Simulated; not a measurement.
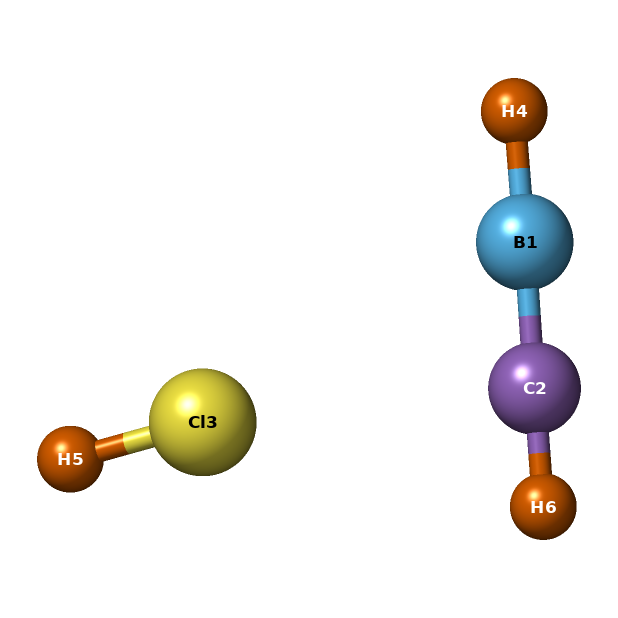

Atoms carry their numbers in the input. The species has charge −1 and is a spin singlet. The computed structure is the end point of a PBE0-D4/def2-TZVPD optimisation. No frequency run is at hand to confirm it as a minimum.

Give these bond angles: C2–B1–H4, B1–C2–H6.

```tsv
angle	degrees
C2–B1–H4	179.2
B1–C2–H6	179.6
```

The PBE0-D4/def2-TZVPD run behind this (6 atoms in its input) took 19 s on 2 threads of Arm Neoverse V1. The host was shared with other jobs. The program was a development build.
